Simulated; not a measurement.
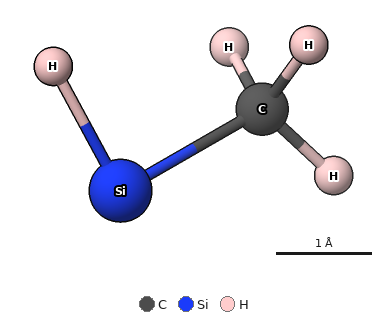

Figure 1. The structure as given in the input (ball-and-stick view, seen at a tilt).

**Single-point calculation, with input and output: CH4Si**

The run: single-point calculation of CH4Si. Method and program: PBE0/def2-TZVP, RKS, dispersion D4.

The geometry was optimised with wB97X-V/def2-SVP.

Input
```yaml
crystal:
  periodic: [false, false, false]
  atoms:
    - {symbol: C, position_ang: [-0.613448, 0.354252, -0.298605]}
    - {symbol: Si, position_ang: [0.941517, -0.733342, -0.145819]}
    - {symbol: H, position_ang: [-1.475998, -0.164446, -0.745394]}
    - {symbol: H, position_ang: [-0.386891, 1.253316, -0.903490]}
    - {symbol: H, position_ang: [-0.905706, 0.734742, 0.699110]}
    - {symbol: H, position_ang: [1.799927, 0.368278, 0.484599]}
basis:
  gaussian: {orbitals: def2-TZVP}
hamiltonian: {xc: pbe0, dispersion: d4}
```

Command:
```bash
dft run molecule.yaml --threads 1 --pin off --max-ram 3480MiB --events-out events.jsonl --progress --plain --runs-dir runs
```

The program's output
```
Functional definition: PBE0
  name "PBE0"
  parameter a = 0.25
  parameter kappa = 0.804
  parameter beta = 0.06672455060314922
  exchange = (1 - a)*pbe_x(kappa = kappa, mu = beta*pi^2/3) + a*exact_x
  correlation = pbe_c(beta = beta)
624 factors; their error is unknown
mean field evaluation 1: about -8968.1744 eV, gradient 4.9e1 eV
mean field evaluation 2: about -8964.3627 eV, gradient 5.7e1 eV
mean field evaluation 4: about -8973.7827 eV, gradient 9.6e-1 eV
mean field evaluation 8: about -8973.8135 eV, gradient 2.2e-1 eV
mean field -8973.81360747 eV, -329.7815674053 hartree, gradient 3.0e-5 eV, S^2 0.000000; 0 other end points of the search recorded, 0 dependent functions left out
reference -8973.81363218 eV, -329.7815683133 hartree; 12, 12 occupied and 80, 80 virtual orbitals, 624 factors
Total energy: -8973.87934718 eV, -329.7839832950 hartree
```

Results in brief

| quantity | value |
| --- | --- |
| outcome | converged |
| total energy | −329.783983 hartree |
| SCF energy | −329.781568 hartree |
| dispersion energy | −0.002415 hartree |
| basis functions | 92 |
| SCF solution under orbital rotations | stable |
| hardware | 1 thread of Arm Neoverse V2, 24 GiB of memory available, shared host |
| wall time | 0.99 s |
| peak memory | 0.12 GiB |
